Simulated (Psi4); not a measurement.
## Polarizability calculation, with input and output: SiH₃

SiH₃, multiplicity 2, computed with HF/may-cc-pVTZ, UHF (Psi4 1.11).

The geometry comes from this level: PBE0-D4/def2-TZVP.

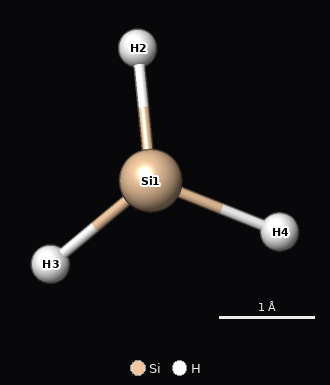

Figure 1. The structure (ball-and-stick view, seen on its broad side; atoms are numbered from 1 in the order of the input).

Input (calc.py)
```python
import psi4

psi4.set_memory('1600 MB')
psi4.set_num_threads(1)
psi4.core.set_output_file('run.log', False)

m = psi4.geometry("""
0 2
Si     0.293780    -0.026900    -0.164030
H      0.559150     0.665300     1.123900
H     -0.224040    -1.401650     0.060130
H     -0.628890     0.763250    -1.019990
units angstrom
symmetry c1
""")

psi4.set_options(dict(basis='may-cc-pVTZ', reference='uhf', puream=True, scf_type='pk', maxiter=100))

e = psi4.properties("hf", properties=['dipole_polarizabilities'])
print(f'hf energy: {e:.10f} Eh')
```

Hardware: 1 thread of Intel Xeon (Granite Rapids), 12 GiB of memory available, shared host.

Run as:
```bash
python calc.py
```

Output
```
=> Loading Basis Set <=

    Name: MAY-CC-PVTZ
    Role: ORBITAL
    Keyword: BASIS

         ---------------------------------------------------------
                                   SCF
                              UHF Reference
                        1 Threads,   1525 MiB Core
         ---------------------------------------------------------

  ==> Geometry <==

    Molecular point group: c1
    Full point group: C1

    Geometry (in Angstrom), charge = 0, multiplicity = 2:

       Center              X                  Y                   Z               Mass
    ------------   -----------------  -----------------  -----------------  -----------------
         SI           0.038203226073    -0.003498082856    -0.021330828105    27.976926534650
         H            0.303573226073     0.688701917144     1.266599171895     1.007825032230
         H           -0.479616773927    -1.378248082856     0.202829171895     1.007825032230
         H           -0.884466773927     0.786651917144    -0.877290828105     1.007825032230

  Running in c1 symmetry.

  Rotational constants: A =      4.70245  B =      4.70238  C =      2.77977 [cm^-1]
  Rotational constants: A = 140975.81792  B = 140973.94612  C =  83335.43846 [MHz]
  Nuclear repulsion =   15.603296005737015

  Charge       = 0
  Multiplicity = 2
  Electrons    = 17
  Nalpha       = 9
  Nbeta        = 8

  ==> Algorithm <==

  SCF Algorithm Type is PK.
  DIIS enabled.
  MOM disabled.
  Fractional occupation disabled.
  Guess Type is SAD.
  Energy threshold   = 1.00e-06
  Density threshold  = 1.00e-06
  Integral threshold = 1.00e-12

  ==> Primary Basis <==

  Basis Set: MAY-CC-PVTZ
    Blend: MAY-CC-PVTZ
    Number of shells: 32
    Number of basis functions: 80
    Number of Cartesian functions: 88
    Spherical Harmonics?: true
    Max angular momentum: 3

  ==> Integral Setup <==

  Using in-core PK algorithm.
   Calculation information:
      Number of atoms:                   4
      Number of AO shells:              32
      Number of primitives:             86
      Number of atomic orbitals:        88
      Number of basis functions:        80

      Integral cutoff                 1.00e-12
      Number of threads:                 1

  Performing in-core PK
  Using 10500840 doubles for integral storage.
  We computed 139656 shell quartets total.
  Whereas there are 139656 unique shell quartets.

  ==> DiskJK: Disk-Based J/K Matrices <==

    J tasked:                  Yes
    K tasked:                  Yes
    wK tasked:                  No
    Memory [MiB]:             1144
    Schwarz Cutoff:          1E-12

  Minimum eigenvalue in the overlap matrix is 2.9884675916E-03.
  Reciprocal condition number of the overlap matrix is 5.5092603963E-04.
    Using symmetric orthogonalization.

  ==> Pre-Iterations <==

  SCF Guess: Superposition of Atomic Densities via on-the-fly atomic UHF (no occupation information).

   -------------------------
    Irrep   Nso     Nmo
   -------------------------
     A         80      80
   -------------------------
    Total      80      80
   -------------------------

  ==> Iterations <==

                        Total Energy        Delta E     RMS |[F,P]|

   @UHF iter SAD:  -290.09568341430088   -2.90096e+02   0.00000e+00
   @UHF iter   1:  -290.61543839302038   -5.19755e-01   1.85770e-03 DIIS/ADIIS
   @UHF iter   2:  -290.63616199740972   -2.07236e-02   5.99532e-04 DIIS/ADIIS
   @UHF iter   3:  -290.63940403356895   -3.24204e-03   2.41828e-04 DIIS/ADIIS
   @UHF iter   4:  -290.64028478758615   -8.80754e-04   5.95470e-05 DIIS
   @UHF iter   5:  -290.64034888422071   -6.40966e-05   1.80240e-05 DIIS
   @UHF iter   6:  -290.64035500520350   -6.12098e-06   6.24809e-06 DIIS
   @UHF iter   7:  -290.64035563701930   -6.31816e-07   2.14446e-06 DIIS
   @UHF iter   8:  -290.64035571048038   -7.34611e-08   5.36466e-07 DIIS
  Energy and wave function converged.

  ==> Post-Iterations <==

   @Spin Contamination Metric:   5.032373721E-03
   @S^2 Expected:                7.500000000E-01
   @S^2 Observed:                7.550323737E-01
   @S   Expected:                5.000000000E-01
   @S   Observed:                5.000000000E-01

    Orbital Energies [Eh]
    ---------------------

    Alpha Occupied:

       1A    -68.788876     2A     -6.138307     3A     -4.251154
       4A     -4.241010     5A     -4.241009     6A     -0.729456
       7A     -0.492997     8A     -0.492995     9A     -0.337034

    Alpha Virtual:

      10A      0.061787    11A      0.061787    12A      0.065091
      13A      0.067057    14A      0.152913    15A      0.152914
      16A      0.183829    17A      0.322360    18A      0.322360
      19A      0.367710    20A      0.367710    21A      0.379705
      22A      0.434076    23A      0.452855    24A      0.452856
      25A      0.468095    26A      0.576587    27A      0.740323
      28A      0.740324    29A      0.836888    30A      0.898724
      31A      0.898724    32A      1.014308    33A      1.099078
      34A      1.099079    35A      1.160730    36A      1.160731
      37A      1.185167    38A      1.238061    39A      1.238063
      40A      1.355560    41A      1.452960    42A      1.452964
      43A      1.477583    44A      1.574983    45A      1.574985
      46A      1.597949    47A      1.645434    48A      1.797106
      49A      1.797108    50A      2.520864    51A      2.684820
      52A      2.684823    53A      2.893724    54A      3.135547
      55A      3.135558    56A      3.436154    57A      3.477173
      58A      3.477174    59A      3.635234    60A      3.635236
      61A      3.639932    62A      3.771202    63A      3.833517
      64A      3.833525    65A      3.878805    66A      3.879295
      67A      3.879297    68A      3.994540    69A      4.185425
      70A      4.185425    71A      4.240419    72A      4.264587
      73A      4.302511    74A      4.302511    75A      4.411346
      76A      4.476155    77A      4.476161    78A      4.943115
      79A      4.943119    80A      5.304488

    Beta Occupied:

       1A    -68.782810     2A     -6.129405     3A     -4.236922
       4A     -4.236922     5A     -4.227825     6A     -0.683738
       7A     -0.485565     8A     -0.485563

    Beta Virtual:

       9A      0.024052    10A      0.062610    11A      0.062610
      12A      0.069659    13A      0.102988    14A      0.173310
      15A      0.173311    16A      0.205564    17A      0.355653
      18A      0.355653    19A      0.373862    20A      0.373862
      21A      0.421474    22A      0.471606    23A      0.471607
      24A      0.476191    25A      0.497917    26A      0.591522
      27A      0.753812    28A      0.753813    29A      0.837968
      30A      0.912795    31A      0.912795    32A      1.030429
      33A      1.105085    34A      1.105086    35A      1.190301
      36A      1.190302    37A      1.213750    38A      1.253889
      39A      1.253890    40A      1.390000    41A      1.467835
      42A      1.467838    43A      1.482618    44A      1.593751
      45A      1.593754    46A      1.604990    47A      1.652140
      48A      1.800306    49A      1.800307    50A      2.563255
      51A      2.689272    52A      2.689275    53A      2.896882
      54A      3.140199    55A      3.140209    56A      3.438436
      57A      3.478621    58A      3.478622    59A      3.637342
      60A      3.637344    61A      3.643161    62A      3.774729
      63A      3.834644    64A      3.834653    65A      3.880670
      66A      3.882582    67A      3.882584    68A      3.994931
      69A      4.186457    70A      4.186457    71A      4.243064
      72A      4.267229    73A      4.304924    74A      4.304925
      75A      4.415003    76A      4.477041    77A      4.477047
      78A      4.944589    79A      4.944593    80A      5.309217

    Final Occupation by Irrep:
              A
    DOCC [     8 ]
    SOCC [     1 ]
    NA   [     9 ]
    NB   [     8 ]

  @UHF Final Energy:  -290.64035571048038

   => Energetics <=

    Nuclear Repulsion Energy =             15.6032960057370147
    One-Electron Energy =                -433.5057644112803246
    Two-Electron Energy =                 127.2621126950628963
    Total Energy =                       -290.6403557104803781

  UHF NO Occupations:
  HONO-2 :    7  A 1.9997533
  HONO-1 :    8  A 1.9979802
  HONO-0 :    9  A 1.0000000
  LUNO+0 :   10  A 0.0020198
  LUNO+1 :   11  A 0.0002467
  LUNO+2 :   12  A 0.0002466
  LUNO+3 :   13  A 0.0000046

Computation Completed

Properties will be evaluated at   0.000000,   0.000000,   0.000000 [a0]

Properties computed using the HF density matrix

 Multipole Moments:

 ------------------------------------------------------------------------------------
     Multipole            Electronic (a.u.)      Nuclear  (a.u.)        Total (a.u.)
 ------------------------------------------------------------------------------------

 L = 1.  Multiply by 2.5417464519 to convert [e a0] to [Debye]
 Dipole X            :          0.9995315           -0.9933632            0.0061683
 Dipole Y            :         -0.0915247            0.0909574           -0.0005673
 Dipole Z            :         -0.5580978            0.5546458           -0.0034520
 Magnitude           :                                                    0.0070913

 ------------------------------------------------------------------------------------

         ---------------------------------------------------------
                       CPSCF Linear Response Solver
         ---------------------------------------------------------

   ==> Requested Responses <==

    Dipole polarizabilities

   ==> Coupled-Perturbed UHF Solver <==

    Maxiter             =         100
    Convergence         =   1.000E-06
    Number of equations =           6
   -----------------------------------------------------
     Iter   Residual RMS      Max RMS  Remain  Time [s]
   -----------------------------------------------------
    Guess      1.877e+00    1.908e+00       3         1
        1      5.101e-01    5.213e-01       3         1
        2      1.526e-01    1.835e-01       3         1
        3      5.869e-02    5.985e-02       3         2
        4      1.816e-02    2.230e-02       3         2
        5      5.382e-03    7.193e-03       3         2
        6      1.360e-03    1.661e-03       3         2
        7      4.380e-04    5.480e-04       3         3
        8      1.431e-04    1.849e-04       3         3
        9      4.189e-05    4.806e-05       3         3
       10      1.299e-05    1.556e-05       3         4
       11      3.340e-06    4.263e-06       3         4
       12      1.083e-06    1.329e-06       2         4
       13      5.025e-07    4.087e-07       0         4
   -----------------------------------------------------

    Solver has converged.

   ==> Response Properties <==

    => Dipole polarizabilities <=

              X          Y          Z
    ----- ---------- ---------- ----------
      X     28.51070    0.23253    1.41819
      Y      0.23254   31.02953   -0.12989
      Z      1.41819   -0.12989   30.25898

	total time  =          6 seconds =       0.10 minutes
```

Standard output
```
hf energy: -290.6403557105 Eh
```

Key numbers

- outcome: converged
- total energy: −290.640356 hartree
- basis functions: 80
- ⟨S²⟩: 0.755
- dipole moment: 0.02 D
- wall time: 7.8 s
- peak memory: 0.46 GiB
